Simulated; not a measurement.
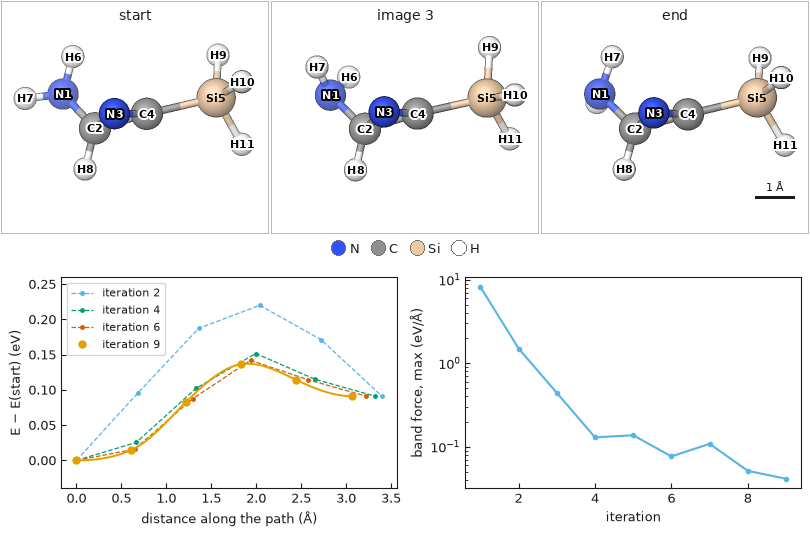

A search for the minimum-energy path of C2H6N2Si by the nudged elastic band. Images are numbered from 0 (start) to 5 (end). The plot follows the band through its iterations. Style: ball-and-stick. Shown at a tilt.

Computed with RKS r2SCAN/6-31G* in the program. Set-up: 4 movable images; no climbing image; force threshold 0.05 eV/Å; iteration limit 60; starting path through a guess of the saddle point.

How did the profile develop, and is the result final?

The run is converged, with reservations. The band converged in 9 iterations. The largest component of the band force went from 8.2 to 0.041 eV/Å. No image climbed, so unless symmetry puts the highest image on the saddle point, the true maximum along this path can be higher. The first iteration put the highest image at 1.405 eV. The highest point, image 3, lies 0.136 eV above the start and 0.045 eV above the end; the end is at +0.091 eV relative to the start.

Cost: 83 s on 2 threads of Intel(R) Xeon(R) Platinum 8488C (Sapphire Rapids) (shared host), peak memory 0.23 GiB.
